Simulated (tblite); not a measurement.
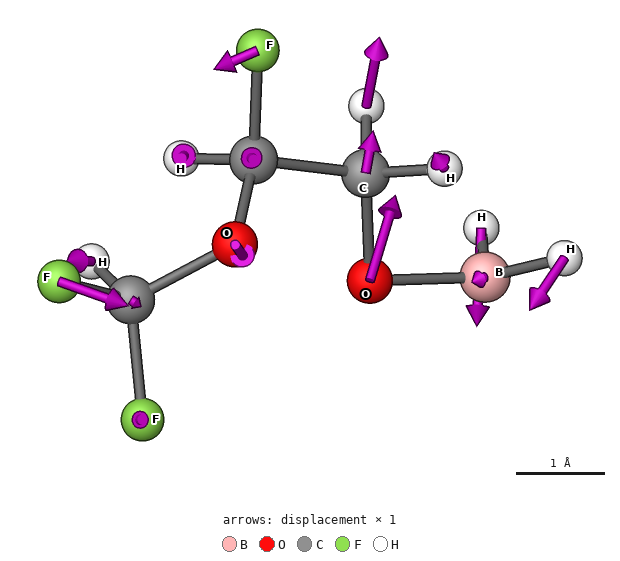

A relaxation of C3H6BF3O2. The starting structure is drawn; purple arrows show the displacements, at their true length. The two geometries are superimposed by the best rigid fit.

A ball-and-stick model, seen at a tilt.

These are results of GFN2-xTB geometry optimisation, gas phase (tblite), not measurements. 

> What did the optimiser do to the structure, and how much energy did it gain?

The energy falls by 194.9 kJ/mol in 123 geometry steps. The largest moves after the best rigid fit, 1.15 Å, are those of O and H atoms. By element the largest moves are H 1.15 Å, O 1.14 Å, F 0.89 Å, C 0.51 Å, B 0.22 Å. Among the contacts that change: B–O 1.493 → 1.329 Å, C–F 1.386 → 1.344 Å, B–H 1.192 → 1.169 Å, C–O 1.369 → 1.387 Å. Bond angles that change, for instance: B–O–C 103.3° → 124.4°, O–B–H 112.8° → 122.4°, C–O–C 109.0° → 117.7°. Among other motions, groups turn about C–O by about 65°, C–O by about 50°.

Timing: the GFN2-xTB geometry optimisation behind this (15 atoms in its input) took 1.1 s (wall time) on one thread of Arm Neoverse N1, with a peak memory of 0.18 GiB. The host was shared, so the time is rough.
